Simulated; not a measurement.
# Electrostatic potential of Ba/W(110)

A slab of Ba/W(110) between vacuum on both sides (PBE, 6 × 6 k-points in the plane). The curve is the electrostatic potential energy of an electron, averaged over planes parallel to the surface; zero is the Fermi level.

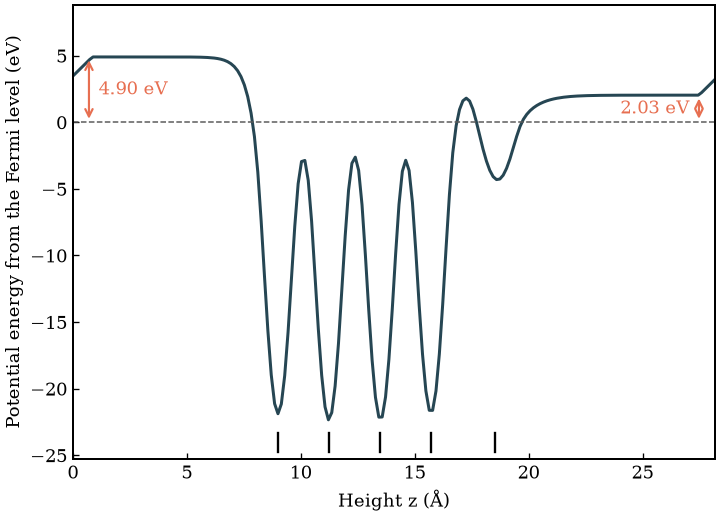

Away from the slab the potential is flat, and its height above the Fermi level is the work function: 2.03 eV on the upper face and 4.90 eV on the lower one. The difference of 2.87 eV is the step that the slab's dipole makes between its two sides. The kink at the cell's edge is the counter-step of the dipole correction. The ticks at the foot mark the five atomic layers, the adsorbate among them, 9.5 Å from the first to the last. There is one Ba atom to 28.2 Å² of surface. Ba sits on the upper face alone. The lower face is bare. Near the atoms the curve depends on how their cores are smoothed; only its flat parts count here. With so few layers the work function can still change by about a tenth of an eV as the slab grows.

Values given without a source come from calculations.

The run (relaxation of atoms and DOS, PBE, BaW16, 17 atoms, k-mesh 6×6×1, cutoff 420 eV) took 8.1 min on 4 threads of Arm Neoverse V1, shared host.
